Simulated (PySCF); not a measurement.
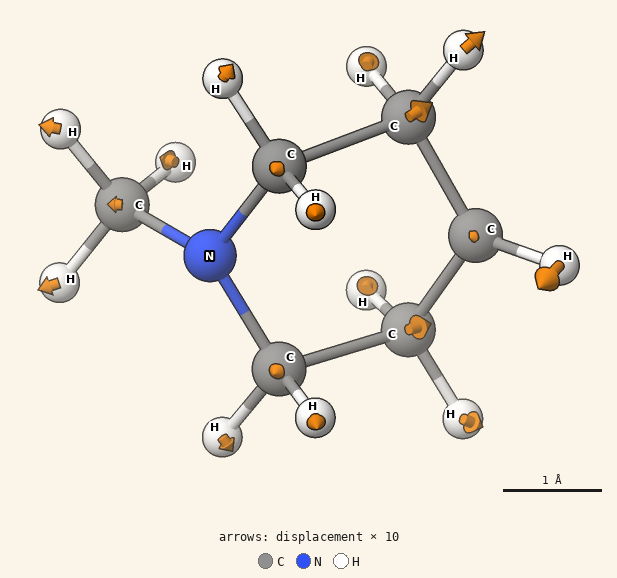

A relaxation of C₆H₁₂N (charge +1). The starting structure is drawn; orange arrows show the displacements, 10 times their true length. The two geometries are superimposed by the best rigid fit.

A ball-and-stick model, seen at a tilt.

The start comes from GFN2-xTB.

These are results of PBE0-D3(BJ)/def2-SVP geometry optimisation, gas phase (PySCF 2.14.0, density-fitted response routines), not measurements. 

### What happened in the run?

The largest move after the best rigid fit is that of an H atom, 0.056 Å. By element the largest moves are H 0.056 Å, C 0.034 Å, N 0.007 Å. Some distances before and after: C–C 1.644 → 1.692 Å, C–H 1.082 → 1.098 Å, C–H 1.098 → 1.108 Å, C–N 1.440 → 1.450 Å. Among the angles between lasting bonds that change: C–C–C 104.3° → 102.2°. The energy falls by 0.057 eV in 5 geometry steps. Largest force component: 0.61 eV/Å at the start, 0.0074 eV/Å at the end.

Run time: the PBE0-D3(BJ)/def2-SVP geometry optimisation behind this (19 atoms in its input) needed 2.6 min of wall time on one thread (processor not recorded).
